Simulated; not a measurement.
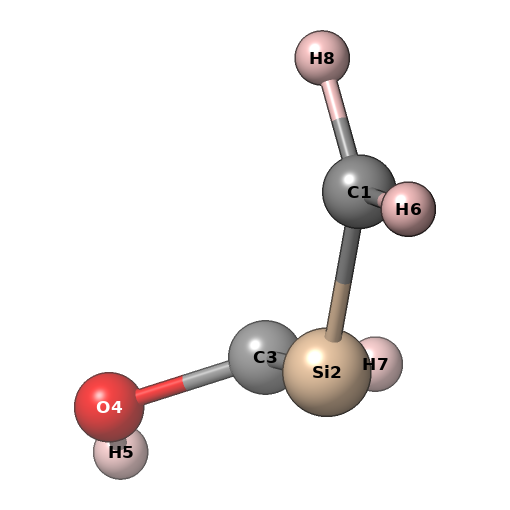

C3 lies behind Si2. The molecule seen a little off the Si2–C3 bond, Si2 in front. Atoms fade into the background with distance from the viewer. The geometry was computed by an optimisation with PBE0-D4/def2-TZVP. No frequency run is at hand to confirm it as a minimum.

**What is the torsion angle C1–Si2–C3–O4? The sign is positive where the front bond must turn clockwise to cover the back bond.**

−112°, anticlinal.

The PBE0-D4/def2-TZVP run behind this (8 atoms in its input) took 54 s of wall time on 2 threads of Arm Neoverse V2. The host was shared with other jobs. The program was a development build.
